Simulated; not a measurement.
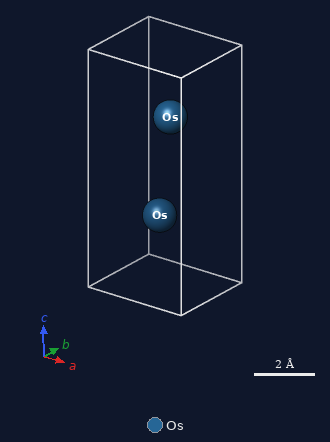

The structure as given in the input (ball-and-stick view of the cell of the calculation, set on other vectors, seen slightly off an axis).

## Single-point calculation, with input and output: Os

The run: single-point calculation of Os (2 atoms in the cell). Method and program: DFT, PBE, plane waves, PAW, spin-orbit coupling.

The run did not end well.

Input:
```yaml
crystal:
  lattice:
    - [5.2020967, 0.0, 0.0]
    - [-2.60104835, 9.37549112, 0.0]
    - [2.60104835, 2.1648314, 3.95093186]
  atoms:
    - { symbol: Os, position: [0.5833333333, 0.25, 0.0833333333] }
    - { symbol: Os, position: [0.4166666667, 0.75, 0.9166666667] }
basis:
  ecutwfc: 420
kpoints:
  mp_grid: { grid: [13, 7, 16] }
hamiltonian:
  xc: pbe
scf:
  occupations: { method: gaussian, width: 0.1 }
  max_iter: 75
output:
  forces: true
  eigenvalues: true
  stress: true
magnetization:
  noncollinear: true
  spin_orbit: true
```

Launched with:
```bash
dft run input.yaml --threads 4 --pin off --max-ram 10240MiB --backend cpu --events-out ev --progress --plain --runs-dir out
```

What the program printed:
```
Warning: crystal.symmetry: narrowed to the stabiliser of the k-point mesh — unitary ops 24 → 2, anti-unitary 24 → 2; excluded 44 operations that carry a point of the 13×7×16 mesh (shift [0, 0, 0]) off the mesh (the run samples exactly the mesh kpoints.mp_grid names, as under crystal.symmetry.detect: false, and its converged state has the mesh's symmetry, not the crystal's; ε∞, the Born charges and the force constants of a linear response (`dielectric:` by the response, `phonons.method: dfpt`) are averaged over those of the crystal's operations that the state keeps within a tolerance, where `mesh_tensors`, `unaveraged_element` or `gamma_mean_max_change_ev_ang2` stands beside them; a row that `dielectric.field_direction` solves alone is averaged likewise, with nothing beside; a Γ-centred mesh of equal divisions is mapped onto itself by every operation and keeps the whole group, as does a half-shifted one under kpoints.further_shifts: images)
Engine: dft, x86_64-unknown-linux-gnu
Pseudopotentials: kind: paw_fr
Pseudopotential: Os, paw_fr, valence charge 16, recommended cutoff 420 eV (normal), Os.paw#standard-fr
Functional definition: PBE
  parameter kappa = 0.804
  parameter beta = 0.06672455060314922
  exchange = pbe_x(kappa = kappa, mu = beta*pi^2/3)
  correlation = pbe_c(beta = beta)
non-collinear run that drives no moment, with spin-orbit: no starting moment large enough to seed its density (crystal.atoms[].spin), no starting occupations that ask for one, no magnetisation constraint and no magnetic field, so the semilocal B_xc is pinned to zero
Crystal: 2 atoms, lattice volume = 192.696 Å³
Basis set: ecut = 420 eV, 3765 PW (Γ), exchange–correlation on 72×144×72 points (8 copies of the dense FFT grid, shifted against one another)
Bands: 40, of which v1, the nominal top of the filled ones, is band 32 counted from 1 (31 counted from 0)
Symmetry: 2 space group operations + 2 with time reversal
k-points: 729 of 1456
Projection manifold: j_resolved (fully-relativistic pseudo-atomic orbitals)
Non-local potential: Os, projectors of the file, l = 0: 3, l = 1: 4, l = 2: 4, l = 3: 2
PAW form: soft (Blöchl's): semilocal exchange-correlation on the pseudo side does not see the compensation charge
PAW one-centre angular grid: Os, 590 points (default); XC on 64 Gauss nodes
Initial density: superposition of atomic densities (chi_scale 0.1, normalization cell)
Initial wavefunctions: pseudopotential atomic-orbital guess
Functional: x = pbe(κ = 0.804, μ = 0.2195149727645171), c = pbe(β = 0.06672455060314922)
SCF iter   1: F=—  HF=-22809.223470 eV  |F-HF|=—  |Δ(HF+E_count)|=         —  Δρ=1.64e-2  dr2=7.13e-1  dr2_m=0.00e0 (ungated)  ethr=3.10e-3  |M|=0.00e0 ∫|m|=0.00e0 μB  |m|>n=0.0e0 m-floor=0.0e0 τ_xc=0.0e0  β_m=0.30  ⟨swp⟩=7.8  Hψ=144511  notcnv=0  defer=904
automatic band count: the SCF goes on with 48 bands, as 40 were too few: the levels above may hold too much charge
preconditioner: auto → none  [metal: Δε(μ)=0.000 eV  Ē_g=2.950 eV  σ=0.100 eV  W_gap=0.00  n_scr=22 (ndim 8)  ℏωp=10.7 eV  f_vac=0.364  D(μ)=49.24/eV (n_scr^D=1036)  sad-step TF]
SCF iter   2: F=—  HF=-22809.129600 eV  |F-HF|=—  |Δ(HF+E_count)|=   9.39e-2  Δρ=4.00e-3  dr2=3.48e-2  dr2_m=0.00e0 (ungated)  ethr=2.23e-3  |M|=0.00e0 ∫|m|=0.00e0 μB  |m|>n=0.0e0 m-floor=0.0e0 τ_xc=0.0e0  β_m=0.35  ⟨swp⟩=1.0  Hψ=20415  notcnv=0  defer=1554
SCF iter   3: F=—  HF=-22809.127464 eV  |F-HF|=—  |Δ(HF+E_count)|=   2.14e-3  Δρ=1.09e-3  dr2=2.27e-3  dr2_m=0.00e0 (ungated)  ethr=1.09e-4  |M|=0.00e0 ∫|m|=0.00e0 μB  |m|>n=0.0e0 m-floor=0.0e0 τ_xc=0.0e0  β_m=0.47  ⟨swp⟩=2.0  Hψ=22300  notcnv=0  defer=2280
SCF iter   4: F=—  HF=-22809.128054 eV  |F-HF|=—  |Δ(HF+E_count)|=   5.90e-4  Δρ=2.28e-3  dr2=7.28e-3  dr2_m=0.00e0 (ungated)  ethr=7.10e-6  |M|=0.00e0 ∫|m|=0.00e0 μB  |m|>n=0.0e0 m-floor=0.0e0 τ_xc=0.0e0  β_m=0.47  ⟨swp⟩=2.5  Hψ=26501  notcnv=0  defer=2280
SCF iter   5: F=—  HF=-22809.127408 eV  |F-HF|=—  |Δ(HF+E_count)|=   6.46e-4  Δρ=2.64e-4  dr2=1.06e-4  dr2_m=0.00e0 (ungated)  ethr=7.10e-6  |M|=0.00e0 ∫|m|=0.00e0 μB  |m|>n=0.0e0 m-floor=0.0e0 τ_xc=0.0e0  β_m=0.47  ⟨swp⟩=1.0  Hψ=16355  notcnv=0  defer=2280
SCF iter   6: F=—  HF=-22809.127423 eV  |F-HF|=—  |Δ(HF+E_count)|=   1.45e-5  Δρ=4.73e-5  dr2=5.18e-6  dr2_m=0.00e0 (ungated)  ethr=3.32e-7  |M|=0.00e0 ∫|m|=0.00e0 μB  |m|>n=0.0e0 m-floor=0.0e0 τ_xc=0.0e0  β_m=0.63  ⟨swp⟩=2.0  Hψ=18200  notcnv=0  defer=2280
SCF iter   7: F=—  HF=-22809.127427 eV  |F-HF|=—  |Δ(HF+E_count)|=   4.31e-6  Δρ=1.34e-4  dr2=2.53e-5  dr2_m=0.00e0 (ungated)  ethr=1.62e-8  |M|=0.00e0 ∫|m|=0.00e0 μB  |m|>n=0.0e0 m-floor=0.0e0 τ_xc=0.0e0  β_m=0.63  ⟨swp⟩=2.0  Hψ=22807  notcnv=0  defer=2280
SCF iter   8: F=—  HF=-22809.127425 eV  |F-HF|=—  |Δ(HF+E_count)|=   1.94e-6  Δρ=1.10e-5  dr2=2.50e-7  dr2_m=0.00e0 (ungated)  ethr=1.62e-8  |M|=0.00e0 ∫|m|=0.00e0 μB  |m|>n=0.0e0 m-floor=0.0e0 τ_xc=0.0e0  β_m=0.60  ⟨swp⟩=1.0  Hψ=16357  notcnv=0  defer=2280
```

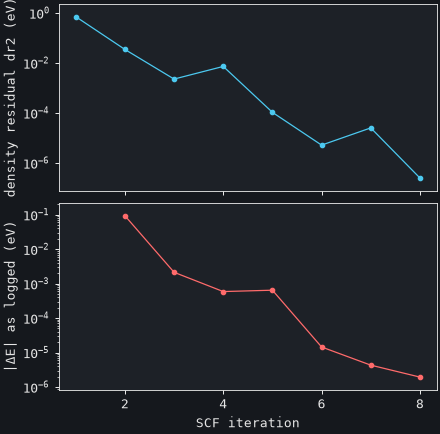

Convergence of the self-consistent field: density residual dr2 and size of the energy change against the SCF iteration. The run ended after 8 iterations.

What the run reported:

```tsv
quantity	value
outcome	stopped at the time limit
space group (tolerance 0.01 Å)	P6₃/mmc (194)
hardware	4 threads of Intel Xeon @ 2.50GHz (Skylake/Cascade Lake), 189 GiB of memory available, shared host
wall time	4.3 min (CPU time 17 min)
peak memory	7.1 GiB
```

Diagnosis:

The input was spoiled on purpose: a lattice typed in bohr (`crystal.lattice`). Numbers in bohr are read as ångström, so the cell is 1.89 times too large and the atoms hardly bond. The run was cut off by its time limit, so the output is incomplete. Warnings of the run: the k-point mesh lowers the symmetry that the run can use.
